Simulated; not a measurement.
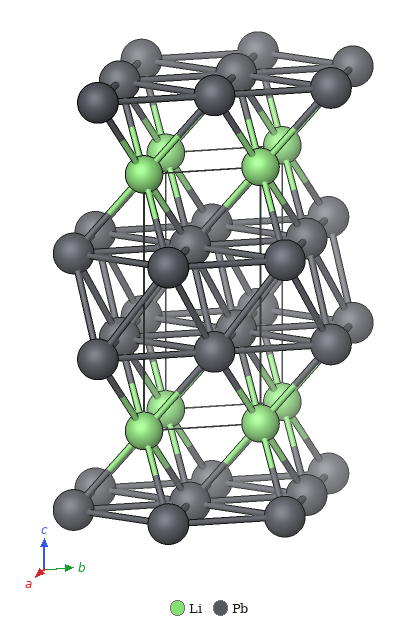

A ball-and-stick rendering, viewed slightly off an axis. The conventional unit cell is drawn as a box. Periodic images bonded to atoms of the box are shown as well.

LiPb2, space group P-3m1 (No. 164), a = 3.556 Å, b = 3.556 Å, c = 7.483 Å, α = 90.00°, β = 90.00°, γ = 120.00°. The model was built from a structure type filled with these elements by a generator (whether the compound takes this form wasn't checked). Earlier steps of the study may have refined or changed the cell and positions. A calculation with the program used it as input.

This one geometry was computed with an electronic-structure code (DFT, plane waves, PAW) at three levels of theory: PBE, PBE with spin-orbit coupling and r2SCAN.

Question: How does the band gap change with the level of theory?

Answer: All levels give a metal.

Question: Collect the results in a table.

Answer:
| level | cutoff (eV) | k-mesh of the run's cell | gap (eV) | pressure (GPa) |
| --- | --- | --- | --- | --- |
| PBE | 420 | 18×18×6 | metal | 0.0 |
| PBE with spin-orbit coupling | 420 | 18×18×6 | metal | 0.0 |
| r2SCAN | 500 | 18×18×6 | metal | -0.9 |

Gaps are taken on the k-mesh, the band path or extra points of each run.

Wall time of the runs with 3 atoms in the input: PBE single point, 95 s; r2SCAN single point, 1.9 min; PBE single point with spin-orbit coupling, 3 min. They ran on one thread of Intel Xeon Platinum 8259CL (Skylake/Cascade Lake). The times give a sense of scale, and aren't a controlled comparison. The hosts were shared, and the program was a development build.
